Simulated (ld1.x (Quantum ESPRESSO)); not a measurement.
# Run report: H, pseudopotential generation

- system: hydrogen (H, Z = 1), core none, reference valence 1s1, valence charge 1.
- method: TM potential, PBE, scalar-relativistic, made with ld1.x (Quantum ESPRESSO) 7.5

### The input
```
 &input
   title='H', zed=1., rel=1, dft='PBE', iswitch=3,
   config='1s1 2p-2',
   nld=2, rlderiv=0.85, eminld=-2.0, emaxld=5.0, deld=0.02
 /
 &inputp
   pseudotype=2, tm=.true., lloc=-1, rcloc=0.70,
   nlcc=.false.,
   file_pseudopw='H.UPF', file_wfcaegen='ae.wfc', file_wfcncgen='nc.wfc', file_beta='beta', file_chi='chi'
 /
2
1S  1  0   1.00   0.00  0.70  0.70  0.0
2P  2  1  -2.00  -0.09  0.75  0.75  0.0
 &test
   configts(1)='1s1'
 /
```

### Input of the test run
```
 &input
   title='H', zed=1., rel=1, dft='PBE', iswitch=2,
   config='1s1 2p-2'
 /
 &test
   file_pseudo='H.UPF', nconf=2,
   configts(1)='1s1',
   configts(2)='1s0.5'
 /
```

Launched with:
```bash
ld1.x < H.in > H.out
```

### Output
```
     Program LD1 v.7.5
     --------------------------- All-electron run ----------------------------

     H
     scalar relativistic calculation

     atomic number is  1.00
     dft =PBE   lsd =0 sic =0 latt =0  beta=0.20 tr2=1.0E-14
     Exchange-correlation= PBE
                           (   1   4   3   4   0   0   0)
     mesh = 929 r(mesh) =  99.48432 a.u. xmin = -7.00 dx = 0.01250
     1 Ry =  13.60569312 eV, c = 137.03599908

     n l     nl                  e(Ry)          e(Ha)          e(eV)
     1 0     1S 1( 1.00)        -0.4772        -0.2386        -6.4927

     final scf error:  1.6E-15 reached in  21 iterations

     Etot =      -0.917879 Ry,      -0.458940 Ha,     -12.488386 eV

     Ekin =       0.894520 Ry,       0.447260 Ha,      12.170568 eV
     Encl =      -1.889285 Ry,      -0.944642 Ha,     -25.705025 eV
     Eh   =       0.579625 Ry,       0.289813 Ha,       7.886206 eV
     Exc  =      -0.502741 Ry,      -0.251370 Ha,      -6.840135 eV

     normalization and overlap integrals

     s(1S/1S) =  1.000000  <r> =   1.6358  <r2> =    3.6635  r(max) =   1.0253

     ------------------------ End of All-electron run ------------------------

     --------------------- Generating NC pseudopotential ---------------------

      Generating local potential from pseudized AE potential:
      Matching radius rcloc =   0.7000

      Local pseudo, rcloc= 0.705 Estimated cut-off energy=    45.84 Ry

      Wfc   1S  rcut= 0.705  Using Troullier-Martins method

      Wfc   2P  rcut= 0.741  Using Troullier-Martins method

     ------------------- End of pseudopotential generation -------------------

     --------------------------- All-electron run ----------------------------

     H
     scalar relativistic calculation

     atomic number is  1.00
     dft =PBE   lsd =0 sic =0 latt =0  beta=0.20 tr2=1.0E-14
     Exchange-correlation= PBE
                           (   1   4   3   4   0   0   0)
     mesh = 929 r(mesh) =  99.48432 a.u. xmin = -7.00 dx = 0.01250
     1 Ry =  13.60569312 eV, c = 137.03599908

     n l     nl                  e(Ry)          e(Ha)          e(eV)
     1 0     1S 1( 1.00)        -0.4772        -0.2386        -6.4927

     final scf error:  1.6E-15 reached in  21 iterations

     Etot =      -0.917879 Ry,      -0.458940 Ha,     -12.488386 eV

     Ekin =       0.894520 Ry,       0.447260 Ha,      12.170568 eV
     Encl =      -1.889285 Ry,      -0.944642 Ha,     -25.705025 eV
     Eh   =       0.579625 Ry,       0.289813 Ha,       7.886206 eV
     Exc  =      -0.502741 Ry,      -0.251370 Ha,      -6.840135 eV

     normalization and overlap integrals

     s(1S/1S) =  1.000000  <r> =   1.6358  <r2> =    3.6635  r(max) =   1.0253

     ------------------------ End of All-electron run ------------------------

     Computing logarithmic derivative in   0.84474
     Computing logarithmic derivative in   0.84474
     Computing the partial wave expansion
     R is outside the sphere for l=    0 j= 0.00
     R is outside the sphere for l=    1 j= 0.00

     ---------------------- Testing the pseudopotential ----------------------

     H
     scalar relativistic calculation

     atomic number is  1.00   valence charge is  1.00
     dft =PBE   lsd =0 sic =0 latt =0  beta=0.20 tr2=1.0E-14
     mesh = 929 r(mesh) =  99.48432 xmin = -7.00 dx = 0.01250

     n l     nl             e AE (Ry)        e PS (Ry)    De AE-PS (Ry)
     1 0     1S   1( 1.00)       -0.47721       -0.47721        0.00001

     eps = 2.8E-15  iter =  4

     Etot =      -0.917879 Ry,      -0.458940 Ha,     -12.488386 eV
     Etotps =    -0.917801 Ry,      -0.458901 Ha,     -12.487323 eV

     Ekin =       0.887682 Ry,       0.443841 Ha,      12.077532 eV
     Encl =      -1.765978 Ry,      -0.882989 Ha,     -24.027351 eV
     Ehrt =       0.579538 Ry,       0.289769 Ha,       7.885020 eV
     Ecxc =      -0.502517 Ry,      -0.251258 Ha,      -6.837088 eV
     Epseu=      -0.116527 Ry,      -0.058264 Ha,      -1.585435 eV

     ---------------------- End of pseudopotential test ----------------------
```

### Output of the test run (extracts)
```
     ---------------------- Testing the pseudopotential ----------------------

     H
     scalar relativistic calculation

     atomic number is  1.00   valence charge is  1.00
     dft =PBE   lsd =0 sic =0 latt =0  beta=0.20 tr2=1.0E-14
     mesh = 929 r(mesh) =  99.48432 xmin = -7.00 dx = 0.01250

     n l     nl             e AE (Ry)        e PS (Ry)    De AE-PS (Ry)
     1 0     1S   1( 1.00)       -0.47721       -0.47721        0.00001

     eps = 1.5E-15  iter =  3

     Etot =      -0.917879 Ry,      -0.458940 Ha,     -12.488386 eV
     Etotps =    -0.917801 Ry,      -0.458901 Ha,     -12.487323 eV

     Ekin =       0.887682 Ry,       0.443841 Ha,      12.077531 eV
     Encl =      -1.765978 Ry,      -0.882989 Ha,     -24.027351 eV
     Ehrt =       0.579538 Ry,       0.289769 Ha,       7.885020 eV
     Ecxc =      -0.502517 Ry,      -0.251258 Ha,      -6.837088 eV
     Epseu=      -0.116527 Ry,      -0.058264 Ha,      -1.585435 eV

     ---------------------- End of pseudopotential test ----------------------

     ---------------------- Testing the pseudopotential ----------------------

     H
     scalar relativistic calculation

     atomic number is  1.00   valence charge is  1.00
     dft =PBE   lsd =0 sic =0 latt =0  beta=0.20 tr2=1.0E-14
     mesh = 929 r(mesh) =  99.48432 xmin = -7.00 dx = 0.01250

     n l     nl             e AE (Ry)        e PS (Ry)    De AE-PS (Ry)
     1 0     1S   1( 0.50)       -0.93203       -0.93199       -0.00004

     eps = 5.5E-15  iter =  4

     Etot =      -0.567897 Ry,      -0.283948 Ha,      -7.726632 eV
     Etotps =    -0.567823 Ry,      -0.283911 Ha,      -7.725625 eV
     dEtot_ae =       0.349982 Ry
     dEtot_ps =       0.349978 Ry,   Delta E=       0.000004 Ry

     Ekin =       0.554669 Ry,       0.277334 Ha,       7.546656 eV
     Encl =      -0.979802 Ry,      -0.489901 Ha,     -13.330887 eV
     Ehrt =       0.165103 Ry,       0.082552 Ha,       2.246346 eV
     Ecxc =      -0.234556 Ry,      -0.117278 Ha,      -3.191301 eV
     Epseu=      -0.073237 Ry,      -0.036618 Ha,      -0.996438 eV

     ---------------------- End of pseudopotential test ----------------------
```

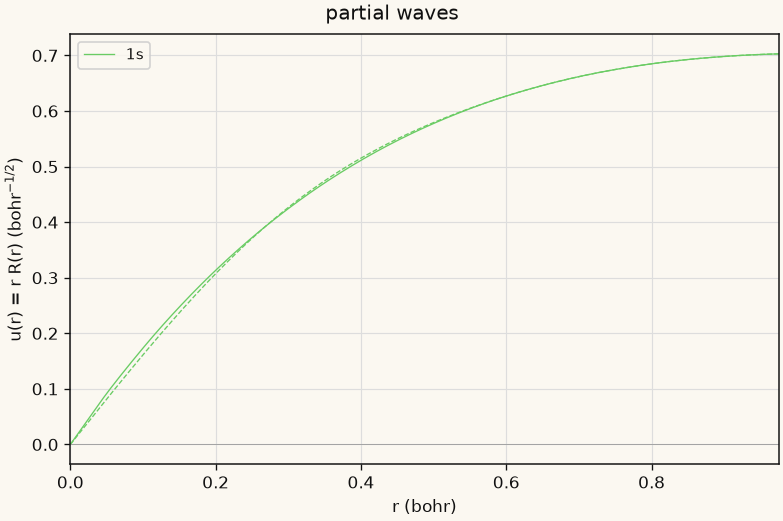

All-electron valence functions (solid) with their pseudo partners (dashed). Reference configuration 1s1.

- Matching radii: 1s at 0.70 bohr. The curves merge smoothly, so the plot gives these only roughly.
- Nodes of the pseudo-waves: 1s has no node.

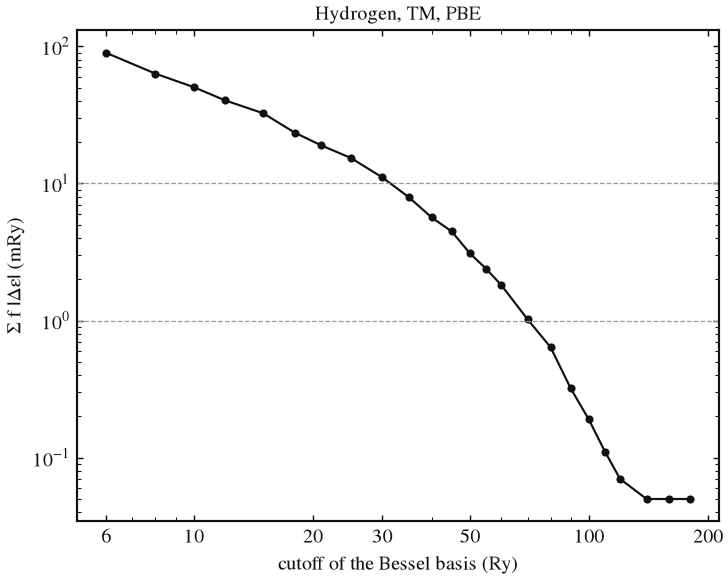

The pseudo-atom Hamiltonian at the reference potential is diagonalised in spherical Bessel functions (20 bohr box) up to the cutoff. Curve: occupation-weighted sum of the valence levels' distances from their values at 400 Ry.

- Error at 110 Ry: about 0.11 mRy.
- Cutoffs for 10 and 1 mRy in the occupation-weighted sum of levels: 35 Ry and 80 Ry, on the ladder of cutoffs that was run.

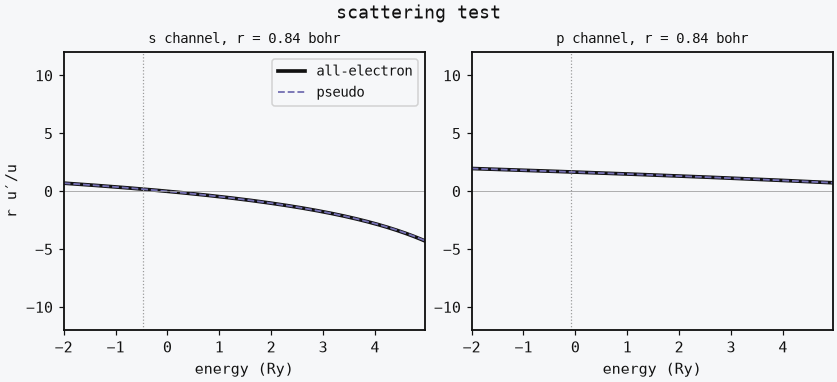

Logarithmic derivatives r u′/u at the test radius against energy, all-electron atom (solid) and pseudo-atom (dashed). Here u = r R(r). The dotted line marks the reference energy of the channel.

- Zeros of the logarithmic derivative: s: all-electron -0.0 Ry, pseudo -0.0 Ry; p: all-electron nowhere, pseudo nowhere.
- Poles, where the radial function vanishes at the test radius: s: all-electron at no energy in the range, pseudo at no energy in the range; p: all-electron at no energy in the range, pseudo at no energy in the range.
- Ghost states: the plot shows none: pseudo and all-electron curves have the same branches in all channels drawn. The separate test gives: no ghost state below the valence levels in the s, p, d, f channels.

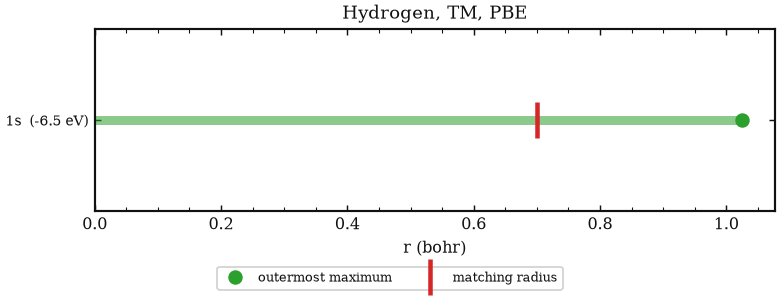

Outer shells of the all-electron reference atom: each bar runs from the outermost node (or the nucleus) to the outermost maximum of u(r); the tick is the radius chosen for the pseudo-wave. Shells without a tick have no pseudo-wave of their own. Levels, nodes and maxima are from ld1.x, scalar-relativistic.

- Radii against the shells: 1s: 0.70 bohr, inside the maximum.

### Summary

- outcome: generated
- cutoffs needed: 35 Ry and 80 Ry (the cutoffs, on a coarse ladder, from which the occupation-weighted sum of valence levels, in a spherical-Bessel basis at the reference potential, stays within 10 and 1 mRy of its value at 400 Ry); ghost states and empty shells don't enter this sum
- ghost test: no ghost state below the valence levels in the s, p, d, f channels (spherical-Bessel basis up to 400 Ry, 20 bohr box)
- range over which the phases arctan(r u′/u) at the test radius agree within 0.05 rad (a looser test near the poles than one of phase shifts): s: over the whole range computed; p: over the whole range computed
- hardware: 1 CPU thread, shared host

The run behind this took 0.26 s of wall time on one thread (processor not recorded).
